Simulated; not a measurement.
**Single-point calculation of CmIr₂**

System: CmIr₂ (Fd-3m, 6 atoms in the cell).
Method: DFT PBEsol, scalar-relativistic, plane waves, PAW, spin-polarised.

It belongs to a series of runs on one base structure; here: volume 17.727 Å³/atom. Figures and captions count atoms from 1; the log counts them from 0 in places.

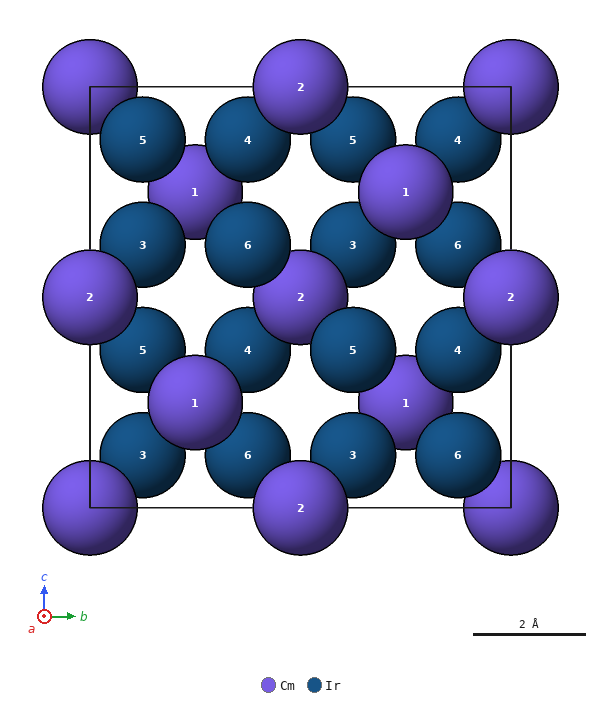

*The structure (spheres-only view of the cell 4 times as large as that of the calculation, set on its symmetry axes, along the a axis; atoms are numbered from 1 in the order of the input).*

**Input file**
```yaml
crystal:
  lattice:
    - [0.0, 3.7605599677, 3.7605599677]
    - [3.7605599677, 0.0, 3.7605599677]
    - [3.7605599677, 3.7605599677, 0.0]
  atoms:
    - { symbol: Cm, position: [0.75, 0.75, 0.75], spin: 7.4 }
    - { symbol: Cm, position: [0.5, 0.5, 0.5], spin: 7.4 }
    - { symbol: Ir, position: [0.125, 0.125, 0.125] }
    - { symbol: Ir, position: [0.625, 0.125, 0.125] }
    - { symbol: Ir, position: [0.125, 0.625, 0.125] }
    - { symbol: Ir, position: [0.125, 0.125, 0.625] }
basis:
  ecutwfc: 420
  ecutrho_ratio: 4
kpoints:
  mp_grid: { grid: [8, 8, 8] }
hamiltonian:
  xc: pbesol
scf:
  occupations: { method: gaussian, width: 0.05 }
output:
  forces: true
  stress: true
  eigenvalues: true
  populations: true
magnetization:
  spin_polarized: true
```

Machine: 4 threads of Arm Neoverse N1, 24 GiB of memory available, shared host.

Command:
```bash
dft run input.yaml --threads 4 --pin off --max-ram 8192MiB --backend cpu --events-out ev --progress --plain --runs-dir out
```

**The program's output**
```
Cm: projections on atomic orbitals take those of the free atom [Xe 4f14 5d10] 5f7 6s2 6p6 6d1 7s2, of charge +0.00 (hamiltonian.pseudopotentials.projection_atoms); the dataset's partial waves leave at most 1.5e-4 of an orbital's norm unspanned inside its sphere
Engine: dft, aarch64-unknown-linux-gnu
Pseudopotentials: kind: paw
Pseudopotential: Cm, paw, valence charge 18, recommended cutoff 420 eV (normal), Cm.paw
Pseudopotential: Ir, paw, valence charge 17, recommended cutoff 420 eV (normal), Ir.paw
Functional definition: PBEsol
  exchange = pbesol_x
  correlation = pbesol_c
Crystal: 6 atoms, lattice volume = 106.362 Å³
Basis set: ecut = 420 eV, 2085 PW (Γ), exchange–correlation on 72×72×72 points (8 copies of the dense FFT grid, shifted against one another)
Bands: 72, of which v1, the nominal top of the filled ones, is band 52 counted from 1 (51 counted from 0)
Symmetry: 48 space group operations
Space group: Fd-3m (ITA 227), of the structure as read, at distance tolerance 4.7e-5 Å
Magnetic group: BNS 227.128 (UNI 1630), of the structure as read, at distance tolerance 4.7e-5 Å
k-points: 29 of 512
Non-local potential: Cm, projectors of the file, l = 0: 3, l = 1: 2, l = 2: 2, l = 3: 3
Non-local potential: Ir, projectors of the file, l = 0: 3, l = 1: 2, l = 2: 2, l = 3: 1
PAW form: soft (Blöchl's): semilocal exchange-correlation on the pseudo side does not see the compensation charge
PAW frozen core: Cm, regenerated for the run's functional, and the local potential with it (the file was generated under x = pbe(κ = 0.804, μ = 0.2195149727645171), c = pbe(β = 0.06672455060314922))
PAW frozen core: Ir, regenerated for the run's functional, and the local potential with it (the file was generated under x = pbe(κ = 0.804, μ = 0.2195149727645171), c = pbe(β = 0.06672455060314922))
PAW one-centre angular grid: Cm, 590 points (default); XC on 64 Gauss nodes
PAW one-centre angular grid: Ir, 590 points (default); XC on 64 Gauss nodes
Initial density: superposition of atomic densities (chi_scale 0.1, normalization cell, long waves kept (reshape's long-wave potential 0.00 eV rms))
Starting moments: Σ|m| = 14.8 μB on 2 of 6 sites
Initial wavefunctions: pseudopotential atomic-orbital guess
Functional: x = pbesol(κ = 0.804, μ = 0.12345679012345678), c = pbesol(β = 0.046)
SCF iter   1: F=—  HF=-79192.227256 eV  |F-HF|=—  |Δ(HF+E_count)|=         —  Δρ=6.37e-2 (↑6.37e-2 ↓6.20e-2)  dr2=3.40e1  dr2_m=1.68e-1  M=13.393 μB ∫|m|=14.127 μB  β_m=0.30  ethr=3.10e-3  ⟨swp⟩=4.2  Hψ=11867  notcnv=0  defer=16
Mixer restart at iter 1: flushing history
preconditioner: auto → Kerker (q_TF=auto, 2.718 Å⁻¹)  [metal: Δε(μ)=0.018 eV  Ē_g=9.088 eV  σ=0.050 eV  W_gap=0.20  n_scr=26 (ndim 8)  ℏωp=29.7 eV  f_vac=0.000  D(μ)=9.82/eV (n_scr^D=112)]
spin=Collinear: Kerker preconditioning applied to the charge; magnetization (m = ρ↑ − ρ↓) channel mixes plain (no charge-response kernel on spin).
SCF iter   2: F=—  HF=-79188.527201 eV  |F-HF|=—  |Δ(HF+E_count)|=    3.70e0  Δρ=2.73e-2 (↑2.73e-2 ↓2.69e-2)  dr2=5.65e0  dr2_m=4.16e-2  M=13.650 μB ∫|m|=14.096 μB  β_m=0.40  ethr=3.10e-3  ⟨swp⟩=2.0  Hψ=7006  notcnv=0  defer=416
SCF iter   3: F=—  HF=-79187.715131 eV  |F-HF|=—  |Δ(HF+E_count)|=   8.12e-1  Δρ=7.24e-3 (↑6.84e-3 ↓7.24e-3)  dr2=1.26e-1  dr2_m=6.66e-3  M=13.974 μB ∫|m|=14.022 μB  β_m=0.62  ethr=3.10e-3  ⟨swp⟩=2.3  Hψ=6584  notcnv=0  defer=396
SCF iter   4: F=—  HF=-79187.735222 eV  |F-HF|=—  |Δ(HF+E_count)|=   2.01e-2  Δρ=2.55e-3 (↑2.32e-3 ↓2.55e-3)  dr2=3.08e-2  dr2_m=3.78e-4  M=13.980 μB ∫|m|=13.994 μB  β_m=0.66  ethr=1.21e-4  ⟨swp⟩=2.3  Hψ=7106  notcnv=0  defer=393
SCF iter   5: F=—  HF=-79187.739403 eV  |F-HF|=—  |Δ(HF+E_count)|=   4.18e-3  Δρ=1.24e-3 (↑7.14e-4 ↓1.24e-3)  dr2=6.55e-3  dr2_m=2.69e-4  M=13.978 μB ∫|m|=13.995 μB  β_m=0.83  ethr=2.96e-5  ⟨swp⟩=2.1  Hψ=6045  notcnv=0  defer=391
SCF iter   6: F=—  HF=-79187.740495 eV  |F-HF|=—  |Δ(HF+E_count)|=   1.09e-3  Δρ=3.38e-4 (↑2.02e-4 ↓3.38e-4)  dr2=5.74e-4  dr2_m=2.26e-5  M=13.977 μB ∫|m|=14.005 μB  β_m=0.89  ethr=6.30e-6  ⟨swp⟩=2.1  Hψ=5640  notcnv=0  defer=392
SCF iter   7: F=—  HF=-79187.740414 eV  |F-HF|=—  |Δ(HF+E_count)|=   8.13e-5  Δρ=1.38e-4 (↑1.21e-4 ↓1.38e-4)  dr2=9.73e-5  dr2_m=7.19e-6  M=13.977 μB ∫|m|=14.007 μB  β_m=0.95  ethr=5.52e-7  ⟨swp⟩=2.0  Hψ=5609  notcnv=0  defer=392
SCF iter   8: F=—  HF=-79187.740423 eV  |F-HF|=—  |Δ(HF+E_count)|=   9.10e-6  Δρ=5.04e-5 (↑4.04e-5 ↓5.04e-5)  dr2=1.06e-5  dr2_m=5.21e-7  M=13.976 μB ∫|m|=14.007 μB  β_m=0.97  ethr=9.36e-8  ⟨swp⟩=1.5  Hψ=4599  notcnv=0  defer=392
SCF iter   9: F=—  HF=-79187.740424 eV  |F-HF|=—  |Δ(HF+E_count)|=   1.44e-6  Δρ=1.91e-5 (↑1.81e-5 ↓1.91e-5)  dr2=1.65e-6  dr2_m=1.97e-7  M=13.976 μB ∫|m|=14.007 μB  β_m=0.99  ethr=1.02e-8  ⟨swp⟩=1.7  Hψ=5578  notcnv=0  defer=392
SCF iter  10: F=—  HF=-79187.740424 eV  |F-HF|=—  |Δ(HF+E_count)|=   4.44e-9  Δρ=2.88e-6 (↑2.73e-6 ↓2.88e-6)  dr2=9.90e-9  dr2_m=5.41e-9  M=13.976 μB ∫|m|=14.007 μB  β_m=0.99  ethr=1.58e-9  ⟨swp⟩=2.5  Hψ=5849  notcnv=0  defer=392
SCF iter  11: F=-79187.740424 eV  HF=-79187.740424 eV  |F-HF|=8.59e-9  |Δ(HF+E_count)|=   2.64e-8  Δρ=1.53e-6 (↑1.53e-6 ↓1.10e-6)  dr2=9.76e-9  dr2_m=1.08e-10  M=13.976 μB ∫|m|=14.007 μB  ethr=9.52e-12  ⟨swp⟩=7.6  Hψ=14875  notcnv=0
SCF 1 converged in 11 iterations: F = -79187.740424 eV  dr2 = 9.76e-9
  greatest PAW one-centre occupation: 1.000 electrons in one spin orbital (limit 2), on the Ir atom at site 3 (counted from 0), in its partial waves of l = 0
```

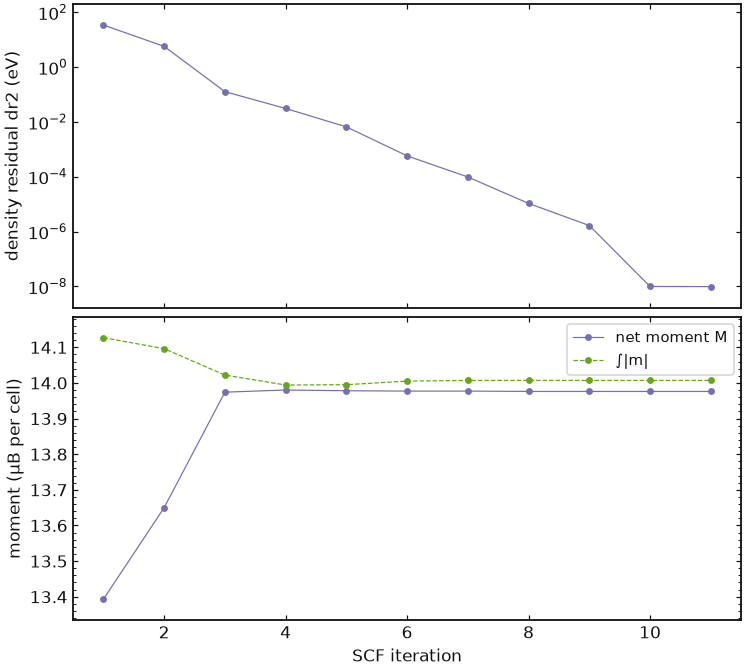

*Convergence of the self-consistent field: density residual dr2 and magnetic moment against the SCF iteration.*

The residual falls at every step. The net moment goes from 13.4 to 14.0 μB per cell.

```
WARN: an SCF from antiferromagnetic starting moments (-7.40, 7.40, 0.00, 0.00, 0.00, 0.00 Bohr magnetons, atom by atom) was not made, by what the run has read of turns of its moments that order reads lower: the deck asks for what bars it, or types moments that do (magnetization.spin_polarized, in the input reference, names some of the keys), or the run goes by scf.lower_state_search: light, the default, which as a rule tries one only behind a close that has lost an order of both signs, or on which an open d or half-filled 4f shell of a PAW file has lost a moment that was set nearer to Hund's than to what is left; or, under a Hubbard U, one that names an f shell that the input leaves bare beside given moments, or a larger moment for a shell of low spin that is given one. standard, with a start from the atoms, tries one behind each close (in a relaxation, ahead of its steps or at their end). To set out from that order, type those moments (crystal.atoms[].spin; where shells were raised to Hund's moment, beside crystal.symmetry.detect: false) under scf.lower_state_search: light. The bands of the close that named these starting moments, or of the one ahead of a search that led to it (under cold or Methfessel-Paxton smearing those of the Gaussian ahead of it) read a cost of -43.95 meV for the turn to them, carried on from a small turn
SCF converged after 11 iterations
Magnetization: 13.9761 μB (58.9881 up, 45.0119 down)
Absolute magnetization: 14.0111 μB (∫|ρ↑−ρ↓|, with the PAW one-centre terms)
Spin contamination: 0.1567 ħ² per cell (⟨S²⟩ above its minimum at these occupations)
Per-site moments (μB) at R_I (Å): [(6.681170836217266, 1.2862127864944792), (6.681170836217266, 1.2862127864944792), (0.014668679017580115, 1.0968859498654753), (0.014668679017578365, 1.0968859498654753), (0.014668679017579503, 1.0968859498654753), (0.014668679017577865, 1.0968859498654753)]
Free energy (F): -79187.740424 eV
Harris-Foulkes:  -79187.740424 eV  (|F-HF|=8.59e-9)
Internal energy: -79187.738106 eV  (E = F + TS)
E sigma→0 (E₀):  -79187.739265 eV
Entropy (-TS):   -0.002318 eV (-0.386 meV/atom)
Fermi energy:    22.037404 eV
--- Per-component energies (eV) ---
  E_band       = -216.184795
  E_kinetic    = 3218.578971
  E_local      = -7844.862599  (includes V_loc(G=0)·N_el)
  E_nonlocal   = 1868.529140
  E_hartree    = 3012.424196
  E_xc         = -1421.200189
  E_vxc        = -1589.694825  (∫ρ·V_xc dr)
  E_paw        = -63765.441473  (= ΣΔE_a)
  E_vpaw       = -1893.580593  (= ΣTr[D̂ρ^β])
  E_aug_tail   = 0.000186  (compensation charges beyond the density's cutoff)
  E_ewald      = -14257.330755
  E_core_change = 1.564416  (= ΣΔE_core)
  E_smearing   = -0.002318  (= −TS)
  E_closure    = -0.000000  (closes the sum)
  Σ components = -79187.740424   (vs F -79187.740424, Δ=0.00e0)
--- Forces (eV/Å), atoms counted from 1 ---
  atom   1  Cm     0.00000000     0.00000000     0.00000000
  atom   2  Cm     0.00000000     0.00000000     0.00000000
  atom   3  Ir     0.00000000    -0.00000000    -0.00000000
  atom   4  Ir     0.00000000     0.00000000     0.00000000
  atom   5  Ir     0.00000000    -0.00000000    -0.00000000
  atom   6  Ir     0.00000000    -0.00000000     0.00000000
  max |Σ_I F_I| component: 1.16e-18 eV/Å
--- Stress (GPa, compression-positive) ---
        0.167897      -0.000000      -0.000000
       -0.000000       0.167897       0.000000
        0.000000       0.000000       0.167897
  P = ⅓ Tr σ = 0.1679 GPa (1.679 kbar)
--- Band table (eV; the first three rows and the last of 58) ---
  k-point 0 ↑: bands = ["-69.8981", "-69.8389", "-69.8389", "-69.8389", "-29.1896", "-29.0722", "-27.4379", "-26.9400", "-26.9400", "-26.9400", "-26.7503", "-26.7503", "-26.5009", "-26.5009", "-26.5009", "-26.4659", "-26.4659", "-26.4659", "0.4241", "0.4241", "0.4241", "1.1290", "1.1290", "1.1290", "12.8221", "15.3635", "15.9791", "15.9791", "15.9791", "17.5774", "17.5774", "18.3154", "18.3154", "18.3154", "19.3848", "19.4748", "19.4748", "19.4748", "19.5680", "19.5680", "19.5680", "19.7884", "19.7884", "19.7884", "19.8070", "19.8110", "19.8110", "19.8110", "20.8976", "20.8976", "21.2103", "21.2103", "21.2103", "21.3843", "21.3843", "21.5996", "21.5996", "21.5996", "22.3546", "22.3546", "22.3546", "23.2851", "24.3758", "24.3758", "24.3758", "25.2154", "25.2154", "25.2154", "29.2133", "29.2133", "29.5754", "30.7719"]
  k-point 1 ↑: bands = ["-69.8964", "-69.8406", "-69.8389", "-69.8389", "-29.1869", "-29.0755", "-27.4185", "-26.9375", "-26.9316", "-26.9316", "-26.7458", "-26.7458", "-26.5241", "-26.5060", "-26.5060", "-26.4745", "-26.4745", "-26.4659", "0.4164", "0.4164", "0.4318", "1.1118", "1.1395", "1.1395", "13.0224", "15.5068", "16.0695", "16.0725", "16.0725", "17.6222", "17.6222", "18.1059", "18.2664", "18.2664", "19.3743", "19.4225", "19.4805", "19.4805", "19.5135", "19.6027", "19.6027", "19.7138", "19.7138", "19.8106", "19.8240", "19.8281", "19.8830", "19.8830", "20.5805", "20.5805", "21.0176", "21.1299", "21.1299", "21.3990", "21.3990", "21.6111", "21.7397", "21.7397", "22.0316", "22.4905", "22.4905", "22.6418", "24.3757", "24.3788", "24.3788", "25.1304", "25.1304", "25.8120", "28.9952", "28.9952", "29.8540", "30.4578"]
  k-point 2 ↑: bands = ["-69.8919", "-69.8451", "-69.8389", "-69.8389", "-29.1795", "-29.0845", "-27.3679", "-26.9292", "-26.9110", "-26.9110", "-26.7299", "-26.7299", "-26.5862", "-26.5334", "-26.5334", "-26.4851", "-26.4851", "-26.4659", "0.3988", "0.3988", "0.4328", "1.0921", "1.1638", "1.1638", "13.5618", "15.8110", "16.3085", "16.3085", "16.4003", "17.6492", "17.7575", "17.7575", "18.2123", "18.2123", "19.2419", "19.3244", "19.4323", "19.4455", "19.4455", "19.6559", "19.6559", "19.7185", "19.7323", "19.7323", "19.8259", "19.8823", "19.9038", "19.9038", "20.2696", "20.2696", "20.4255", "20.4901", "20.4901", "20.9552", "21.4962", "21.4962", "21.6384", "21.7452", "21.7452", "22.4870", "23.1111", "23.1111", "24.0683", "24.0683", "24.3755", "25.1956", "25.1956", "26.3710", "28.6731", "28.6731", "29.7561", "30.4251"]
  k-point 28 ↓: bands = ["-69.8589", "-69.8589", "-69.8293", "-69.8293", "-27.0942", "-27.0942", "-26.7992", "-26.7992", "-26.6982", "-26.6982", "-26.6455", "-26.6455", "-26.5341", "-26.5341", "-26.5201", "-26.5201", "-25.5102", "-25.5102", "2.7540", "2.7540", "3.3355", "3.3355", "3.9487", "3.9487", "15.9570", "15.9570", "17.3096", "17.3096", "17.7251", "17.7251", "17.9799", "17.9799", "18.6650", "18.6650", "18.8635", "18.8635", "19.3874", "19.3874", "19.4547", "19.4547", "20.6870", "20.6870", "20.7340", "20.7340", "21.9297", "21.9297", "22.8716", "22.8716", "23.2214", "23.2214", "23.2299", "23.2299", "23.5076", "23.5076", "23.7264", "23.7264", "23.7536", "23.7536", "23.7790", "23.7790", "23.9655", "23.9655", "25.6389", "25.6389", "25.9390", "25.9390", "27.6378", "27.6378", "28.6781", "28.6781", "29.1455", "29.1455"]
--- Löwdin populations: 6 sites ---
  site symbol       q [e]    m [muB]
     0     Cm     18.3364     6.9791
     1     Cm     18.3364     6.9791
     2     Ir     16.6878     0.0031
     3     Ir     16.6878     0.0031
     4     Ir     16.6878     0.0031
     5     Ir     16.6878     0.0031
  spilling = 0.005539 (of n_electrons = 104.000000)
```

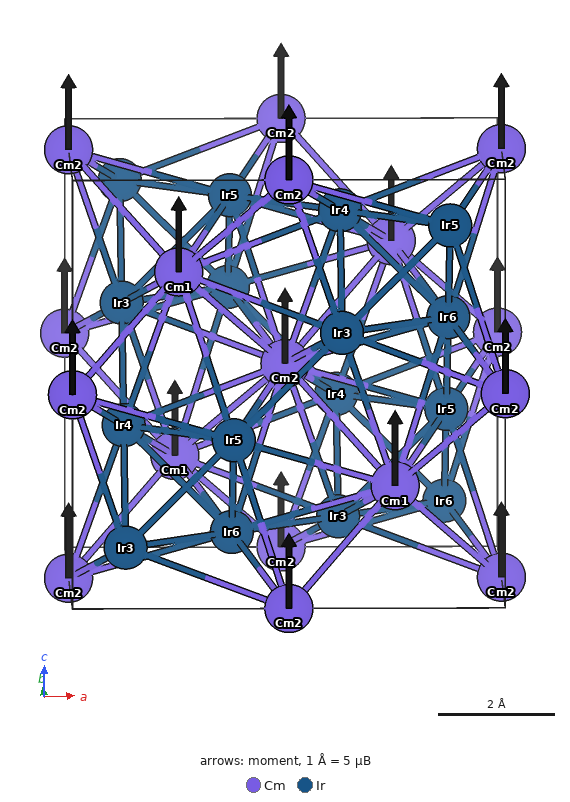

*Magnetic moments of the sites as black arrows (ball-and-stick view of the cell 4 times as large as that of the calculation, set on its symmetry axes, seen at an oblique angle; atoms are numbered from 1 in the order of the input); small moments hardly show. The run is collinear, so the axis drawn is arbitrary.*

Site moments: Cm1, Cm2 (6.68 μB). They are counted near the atoms and needn't add up to the moment of the cell.

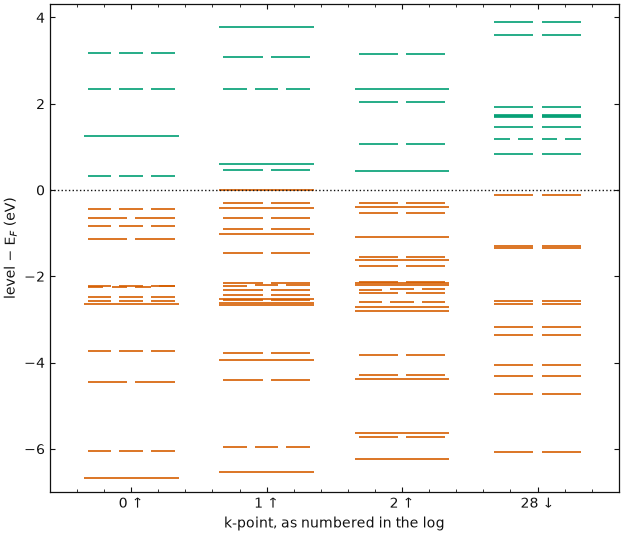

*Kohn–Sham levels near the Fermi level (dotted) at the few k-points that the log prints; levels within 0.02 eV of each other stand side by side.*

The system is metallic on the full mesh.

**Key numbers**

- outcome: converged
- space group (tolerance 0.01 Å): Fd-3m (227)
- electrons treated: 104
- free energy: −79187.7404 eV
- Fermi energy: 22.037 eV
- gap on the k-point mesh: none (metallic)
- net moment of the cell: 13.98 μB
- integrated absolute moment: 14.01 μB
- pressure: 0.17 GPa
- largest force (length of the vector): under 0.001 eV/Å
- wall time: 21 s (CPU time 76 s)
- peak memory: 0.74 GiB

**Notes**

The electronic state found may not be the lowest one. The program warns: another magnetic order may lie lower. Spin–orbit coupling is left out, which matters for Cm and Ir.
